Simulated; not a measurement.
# Si/GaP/CoSi2: a contact from a semiconductor to a metal, part 3 of 6

Is Si/GaP/CoSi2 a contact for electrons or for holes? The semiconductor is Si diamond(111), undoped, with its far face capped by hydrogen, and the metal is CoSi2 fluorite(111) turned by 180 degrees (type B), with GaP zinc blende(111) between them (whole bilayers). After relaxation the nearest pair at the metal is Si–Ga at 2.48 Å, along the normal. The common net has a side of 3.896 Å, which strains the semiconductor by +0.7 %, the layer between by +0.0 % and the metal by +2.8 %, against typed lattice constants near PBE's. The first steps treat the bulk crystals alone.

PBE DFT, plane waves, PAW files (the session's first sound run).

So far: The structure; The strained electrode, 6 atoms; The strained electrode, 9 atoms.

### 4. Relaxing the interfaces

System of this step: Si/GaP/CoSi2. The cell holds 18 atoms: 9 Si, 3 P, 3 Ga, 2 Co and 1 H. Cell: a = 3.896 Å, b = 3.896 Å, c = 38.630 Å, α = 90.0°, β = 90.0°, γ = 120.0°. Vacuum lies along c.

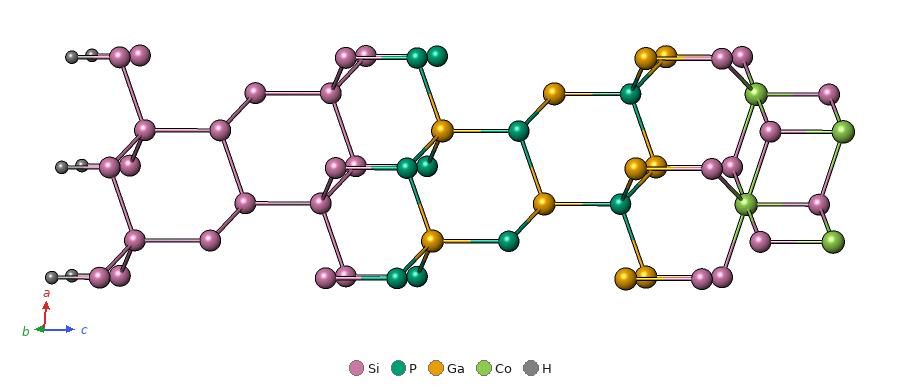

The cell of this step (silicon pink, phosphorus teal, gallium orange, cobalt green, hydrogen grey). 2×1×1 cells are drawn. Some periodic images of atoms are drawn too.

The bonds at the contact set its dipole, and with it the barrier heights, so the interface is relaxed first in a short slab. The dipole correction removes the field between the unlike outer faces.

Contents of input.yaml:

```yaml
crystal:
  lattice:
    - [3.896, 0.0, 0.0]
    - [-1.948, 3.3740349731, 0.0]
    - [0.0, 0.0, 38.6300553625]
  atoms:
    - { symbol: Si, position: [0.0, 0.0, 0.2070926362] }
    - { symbol: Si, position: [0.33333333, 0.66666667, 0.2274267429] }
    - { symbol: Si, position: [0.33333333, 0.66666667, 0.2884290632] }
    - { symbol: Si, position: [0.66666667, 0.33333333, 0.3087631699] }
    - { symbol: Si, position: [0.66666667, 0.33333333, 0.3697654901] }
    - { symbol: Si, position: [0.0, 0.0, 0.3900995969] }
    - { symbol: P, position: [0.0, 0.0, 0.4478266692] }
    - { symbol: Ga, position: [0.33333333, 0.66666667, 0.4684148516] }
    - { symbol: P, position: [0.33333333, 0.66666667, 0.5301793986] }
    - { symbol: Ga, position: [0.66666667, 0.33333333, 0.550767581] }
    - { symbol: P, position: [0.66666667, 0.33333333, 0.612532128] }
    - { symbol: Ga, position: [0.0, 0.0, 0.6331203104] }
    - { symbol: Si, position: [0.0, 0.0, 0.6947303696] }
    - { symbol: Co, position: [0.66666667, 0.33333333, 0.7143657685] }
    - { symbol: Si, position: [0.33333333, 0.66666667, 0.7340011673] }
    - { symbol: Si, position: [0.66666667, 0.33333333, 0.773271965] }
    - { symbol: Co, position: [0.33333333, 0.66666667, 0.7929073638] }
    - { symbol: H, position: [0.0, 0.0, 0.1682627669] }
kpoints:
  mp_grid: { grid: [8, 8, 1] }
scf:
  occupations: { method: fermi_dirac, width: 0.1 }
  max_iter: 150
hamiltonian:
  xc: pbe
efield:
  axis: 3
  dipole_correction: true
relax:
  f_tol: 0.04
  max_steps: 60
output:
  forces: true
```

Launch:

```console
$ dft run input.yaml --threads 8 --pin off --max-ram 24576MiB --backend cpu --events-out ev --progress --plain --runs-dir out
```

Numbers of over 12 decimals in the logs are rounded to 6 here.

What it wrote:

```text
[...]
Crystal: 18 atoms, lattice volume = 507.801 Å³
Basis set: ecut = 420 eV, 10053 PW (Γ), exchange–correlation on 54×54×540 points (8 copies of the dense FFT grid, shifted against one another)
Bands: 81, of which v1, the nominal top of the filled ones, is band 63 counted from 1 (62 counted from 0)
Symmetry: 6 space group operations
[...]
k-points: 10 of 64 (time reversal used)
[...]
SCF iter   1: F=—  HF=-29608.185399 eV  |F-HF|=—  |Δ(HF+E_count)|=         —  Δρ=5.43e-3  dr2=9.85e-1  ethr=1.77e-3  p=-0.026 e·Å  D=-9.39e-3 V/Å  ΔV_dip=0.36 eV  dr2_dipole=2.53e-1  V_vac-E_F(+/−)=3.90/3.54 eV  ⟨swp⟩=9.7  Hψ=4392  notcnv=0  defer=6
efield: sawtooth ramp at fractional position 0.9306 (placed from the atoms, in the widest stretch of the axis that holds none; the zero of the levels goes with the place), width 0.1000; the density the first Hamiltonian is built on has a dipole p = -0.026 e·Å; the dipole correction subtracts the counter field D = -9.39e-3 V/Å, which shifts the + side's vacuum level by +0.36 eV against the − side's; the planar-averaged density in the ramp window peaks in size at 5.8e-5 e/Å³
[...]
SCF iter   2: F=—  HF=-29608.304193 eV  |F-HF|=—  |Δ(HF+E_count)|=   1.19e-1  Δρ=7.23e-3  dr2=3.08e0  ethr=7.88e-4  p=0.075 e·Å  D=2.68e-2 V/Å  ΔV_dip=-1.03 eV  dr2_dipole=4.66e-1  V_vac-E_F(+/−)=4.00/5.03 eV  ⟨swp⟩=4.1  Hψ=1343  notcnv=0  defer=20  recentre
[...]
SCF iter   8: F=-29608.156031 eV  HF=-29608.156042 eV  |F-HF|=1.13e-5  |Δ(HF+E_count)|=   7.53e-5  Δρ=3.86e-5  dr2=1.36e-5  ethr=2.37e-8  p=-0.007 e·Å  D=-2.57e-3 V/Å  ΔV_dip=0.10 eV  dr2_dipole=3.30e-6  V_vac-E_F(+/−)=3.98/3.88 eV  ⟨swp⟩=5.0  Hψ=2584  notcnv=0
WARN: efield: at this solve's end the planar-averaged density reaches 1.44e-5 e/Å³ inside the ramp window [0.9047, 0.0565] (bound 1e-5 e/Å³); by the running means of the window's planes the mean density over a ramp is at most 1.35e-5 e/Å³, which is held to the bound (the quickstart, § The vacuum guard, A window that rings); the window's nearer edge stands 4.32 Å from this solve's nearest atom along the axis. Its work [...]
SCF 1 converged in 8 iterations: F = -29608.156031 eV  dr2 = 1.36e-5
[...]
relax step   1: F+E_penalty+E_count = -29608.15603054 eV  Δ(F+E_penalty+E_count) = +0.000e0 eV  max|allowed force component| = 1.540e0 eV/Å  Δτ_max = 0.0000 Å  (8 SCF iters, dr2 threshold 4.00e-5 eV, accepted)
[...]
SCF iter   1: F=—  HF=-29608.463913 eV  |F-HF|=—  |Δ(HF+E_count)|=         —  Δρ=1.06e-2  dr2=9.19e-1  ethr=7.25e-4  p=-0.007 e·Å  D=-2.57e-3 V/Å  ΔV_dip=0.10 eV  dr2_dipole=2.52e-1  V_vac-E_F(+/−)=3.96/3.86 eV  ⟨swp⟩=1.8  Hψ=2965  notcnv=0  defer=18
efield: sawtooth ramp at fractional position 0.9306 (handed on by an earlier solve), width 0.1000; the density the first Hamiltonian is built on has a dipole p = -0.007 e·Å; the dipole correction subtracts the counter field D = -2.57e-3 V/Å, which shifts the + side's vacuum level by +0.10 eV against the − side's; the planar-averaged density in the ramp window peaks in size at 1.4e-5 e/Å³
[...]
SCF iter   2: F=—  HF=-29608.445983 eV  |F-HF|=—  |Δ(HF+E_count)|=   1.79e-2  Δρ=8.06e-3  dr2=3.64e-1  ethr=7.25e-4  p=-0.009 e·Å  D=-3.11e-3 V/Å  ΔV_dip=0.12 eV  dr2_dipole=2.30e-4  V_vac-E_F(+/−)=3.92/3.80 eV  ⟨swp⟩=3.0  Hψ=1299  notcnv=0  defer=18
[...]
SCF iter   8: F=-29608.415565 eV  HF=-29608.415574 eV  |F-HF|=8.29e-6  |Δ(HF+E_count)|=   6.01e-6  Δρ=5.91e-5  dr2=1.77e-5  ethr=2.48e-8  p=-0.005 e·Å  D=-1.88e-3 V/Å  ΔV_dip=0.07 eV  dr2_dipole=9.01e-7  V_vac-E_F(+/−)=4.04/3.97 eV  ⟨swp⟩=4.0  Hψ=2424  notcnv=0
SCF 2 converged in 8 iterations: F = -29608.415565 eV  dr2 = 1.77e-5
relax step   2: F+E_penalty+E_count = -29608.41556526 eV  Δ(F+E_penalty+E_count) = -2.595e-1 eV  max|allowed force component| = 6.870e-1 eV/Å  Δτ_max = 0.1045 Å  (8 SCF iters, dr2 threshold 1.00e-4 eV, accepted)
[...]
SCF iter   8: F=-29608.477224 eV  HF=-29608.477222 eV  |F-HF|=1.63e-6  |Δ(HF+E_count)|=   8.56e-6  Δρ=5.25e-5  dr2=1.47e-5  ethr=2.36e-8  p=-0.016 e·Å  D=-5.65e-3 V/Å  ΔV_dip=0.22 eV  dr2_dipole=1.64e-6  V_vac-E_F(+/−)=4.15/3.93 eV  ⟨swp⟩=5.0  Hψ=2724  notcnv=0
SCF 3 converged in 8 iterations: F = -29608.477224 eV  dr2 = 1.47e-5
relax step   3: F+E_penalty+E_count = -29608.47722374 eV  Δ(F+E_penalty+E_count) = -6.166e-2 eV  max|allowed force component| = 3.006e-1 eV/Å  Δτ_max = 0.1696 Å  (8 SCF iters, dr2 threshold 2.95e-5 eV, accepted)
[...]
relax step   4: F+E_penalty+E_count = -29608.46006284 eV  Δ(F+E_penalty+E_count) = +1.716e-2 eV  max|allowed force component| = 3.771e-1 eV/Å  Δτ_max = 0.1474 Å  (6 SCF iters, dr2 threshold 1.73e-5 eV, rejected (line search))
SCF iter   1: F=—  HF=-29608.506457 eV  |F-HF|=—  |Δ(HF+E_count)|=         —  Δρ=4.95e-3  dr2=2.54e-1  ethr=1.62e-3  p=-0.009 e·Å  D=-3.25e-3 V/Å  ΔV_dip=0.13 eV  dr2_dipole=1.21e-1  V_vac-E_F(+/−)=4.16/4.04 eV  ⟨swp⟩=4.6  Hψ=1864  notcnv=0  defer=22
[...]
SCF iter   9: F=-29608.488756 eV  HF=-29608.488756 eV  |F-HF|=2.42e-7  |Δ(HF+E_count)|=   3.49e-7  Δρ=3.02e-6  dr2=4.41e-8  ethr=8.00e-11  p=-0.015 e·Å  D=-5.19e-3 V/Å  ΔV_dip=0.20 eV  dr2_dipole=2.09e-9  V_vac-E_F(+/−)=4.16/3.96 eV  ⟨swp⟩=5.0  Hψ=2728  notcnv=0
SCF 5 converged in 9 iterations: F = -29608.488756 eV  dr2 = 4.41e-8
relax step   5: F+E_penalty+E_count = -29608.48875647 eV  Δ(F+E_penalty+E_count) = -1.153e-2 eV  max|allowed force component| = 7.187e-3 eV/Å  Δτ_max = 0.0380 Å  (9 SCF iters, accepted)
SCF converged after 9 iterations
Free energy (F): -29608.488756 eV
[...]
Internal energy: -29608.368655 eV  (E = F + TS)
E sigma→0 (E₀):  -29608.428706 eV
Entropy (-TS):   -0.120102 eV (-6.672 meV/atom)
Fermi energy:    3.655831 eV
Dipole field:    D = -0.005230 V/Å  (p = -0.014677 e·Å, saw-weighted, corrected)
Work function:   Φ+ = 4.1587 eV   Φ− = 3.9567 eV
Levels:          The Fermi level and band energies are counted from a zero that moves with the ramp; work functions are not
[...]
--- Forces (eV/Å), atoms counted from 1 ---
  atom   1  Si    -0.00000000     0.00000000    -0.00051731
  atom   2  Si     0.00000000    -0.00000000     0.00357521
  atom   3  Si    -0.00000000     0.00000000    -0.00170126
  atom   4  Si     0.00000000    -0.00000000     0.00281849
  atom   5  Si     0.00000000     0.00000000     0.00084617
  atom   6  Si     0.00000000    -0.00000000    -0.00605251
  atom   7  P     -0.00000000     0.00000000     0.00387672
  atom   8  Ga     0.00000000    -0.00000000    -0.00552346
  atom   9  P     -0.00000000     0.00000000    -0.00223699
  atom  10  Ga     0.00000000    -0.00000000    -0.00362880
  atom  11  P     -0.00000000     0.00000000    -0.00423884
  atom  12  Ga     0.00000000    -0.00000000    -0.00717943
  atom  13  Si     0.00000000     0.00000000     0.00310251
  atom  14  Co    -0.00000000     0.00000000     0.00656418
  atom  15  Si    -0.00000000     0.00000000     0.00415746
  atom  16  Si     0.00000000    -0.00000000     0.00224021
  atom  17  Co     0.00000000    -0.00000000     0.00316700
  atom  18  H      0.00000000    -0.00000000     0.00087347
  max |Σ_I F_I| component: 1.43e-4 eV/Å
--- Relaxed structure (5 steps of the walk, 4 accepted, 0 SCFs on fresh bases) ---
  F+E_penalty+E_count = -29608.48875647 eV   max|allowed force component| = 7.187e-3 eV/Å
  atoms:
    - { symbol: Si, position: [-5.129020310773186e-19, 0, 0.208490] }
    - { symbol: Si, position: [0.333333, 0.666667, 0.227772] }
    - { symbol: Si, position: [0.333333, 0.666667, 0.289008] }
    - { symbol: Si, position: [0.666667, 0.333333, 0.308686] }
    - { symbol: Si, position: [0.666667, 0.333333, 0.369936] }
    - { symbol: Si, position: [3.2701356094776633e-19, 0, 0.389208] }
    - { symbol: P, position: [-1.8848797619867776e-19, 0, 0.448340] }
    - { symbol: Ga, position: [0.333333, 0.666667, 0.469454] }
    - { symbol: P, position: [0.333333, 0.666667, 0.530439] }
    - { symbol: Ga, position: [0.666667, 0.333333, 0.551639] }
    - { symbol: P, position: [0.666667, 0.333333, 0.612758] }
    - { symbol: Ga, position: [-4.020773045028346e-19, 0, 0.634216] }
    - { symbol: Si, position: [-1.3371155734202125e-18, 0, 0.698374] }
    - { symbol: Co, position: [0.666667, 0.333333, 0.713864] }
    - { symbol: Si, position: [0.333333, 0.666667, 0.729996] }
    - { symbol: Si, position: [0.666667, 0.333333, 0.773454] }
    - { symbol: Co, position: [0.333333, 0.666667, 0.786795] }
    - { symbol: H, position: [-4.640714742407545e-19, 0, 0.169527] }
```

Elapsed: 24 s, on 8 threads of Arm Neoverse V2, shared host; peak memory 1.9 GiB.

The steps of the relaxation:

```csv
step,energy less that of the first step (eV),largest force component (eV/Å)
1,0.0000,1.5403
2,-0.2595,0.6870
3,-0.3212,0.3006
4,-0.3040,0.3771
5,-0.3327,0.0072
```

Relaxation step 4 was tried and not accepted.

The run keeps the 6 symmetry operations that it works with, so distortions that break them were not tested.

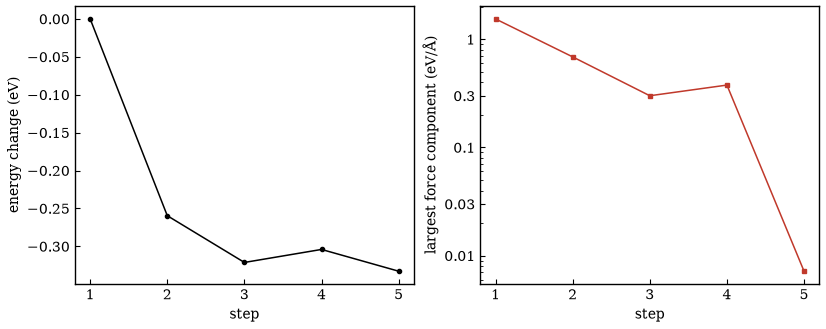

Energy and largest force along the relaxation.

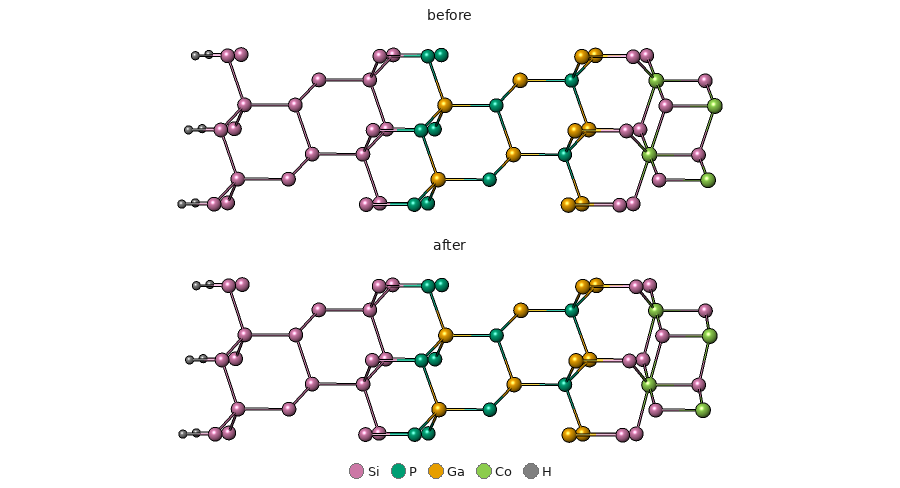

Before and after, at one scale.

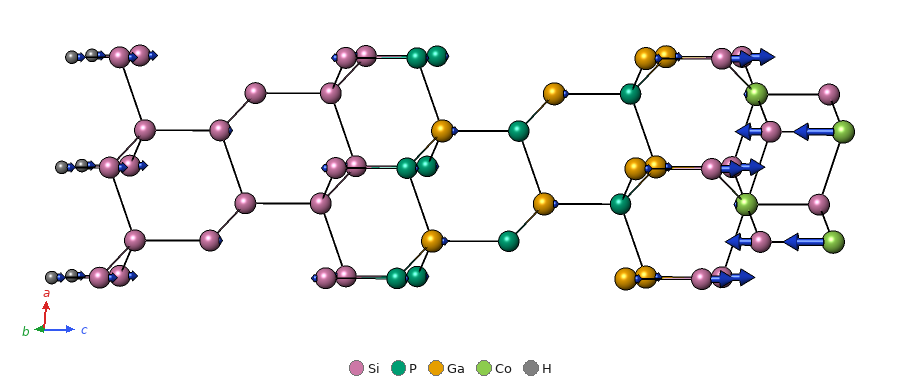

Displacements in the relaxation, exaggerated; the longest in the cell stands for 0.24 Å. 2×1×1 cells are drawn. Some periodic images of atoms are drawn too.

The atoms that moved most (Å):

```csv
atom,dx,dy,dz,length
Co17,0.000,0.000,-0.236,0.236
Si15,0.000,0.000,-0.155,0.155
Si13,0.000,0.000,0.141,0.141
Si1,0.000,0.000,0.054,0.054
H18,0.000,0.000,0.049,0.049
Ga12,0.000,0.000,0.042,0.042
Ga8,0.000,0.000,0.040,0.040
Si6,0.000,0.000,-0.034,0.034
```

Final coordinates:

```cif
data_structure
_symmetry_space_group_name_H-M 'P 1'
_symmetry_Int_Tables_number 1
_cell_length_a 3.8960
_cell_length_b 3.8960
_cell_length_c 38.6301
_cell_angle_alpha 90.000
_cell_angle_beta 90.000
_cell_angle_gamma 120.000
_cell_volume 507.80
loop_
_atom_site_label
_atom_site_type_symbol
_atom_site_fract_x
_atom_site_fract_y
_atom_site_fract_z
_atom_site_occupancy
Si1 Si 0.00000 0.00000 0.20849 1
Si2 Si 0.33333 0.66667 0.22777 1
Si3 Si 0.33333 0.66667 0.28901 1
Si4 Si 0.66667 0.33333 0.30869 1
Si5 Si 0.66667 0.33333 0.36994 1
Si6 Si 0.00000 0.00000 0.38921 1
P7 P 0.00000 0.00000 0.44834 1
Ga8 Ga 0.33333 0.66667 0.46945 1
P9 P 0.33333 0.66667 0.53044 1
Ga10 Ga 0.66667 0.33333 0.55164 1
P11 P 0.66667 0.33333 0.61276 1
Ga12 Ga 0.00000 0.00000 0.63422 1
Si13 Si 0.00000 0.00000 0.69837 1
Co14 Co 0.66667 0.33333 0.71386 1
Si15 Si 0.33333 0.66667 0.73000 1
Si16 Si 0.66667 0.33333 0.77345 1
Co17 Co 0.33333 0.66667 0.78680 1
H18 H 0.00000 0.00000 0.16953 1
```

This step gave:

```yaml
free_energy: -29608.4888 eV
fermi_energy: 3.656 eV
```

The largest force component on a free atom ends at 0.0072 eV/Å. At one or more of this run's solves the program warned of density in the dipole ramp over its bound, where dipole, forces and levels can be off.

[end of part 3 of 6]

[Logs are printed without paths, hosts, clocks, repeated set-up lines and the standing remarks that a program may print on its own settings, such as how far it seeks lower states.]

[Hosts, paths, dates, database ids (printed as entryN), source tags and the programs' standing remarks are cut or masked in the printed files.]
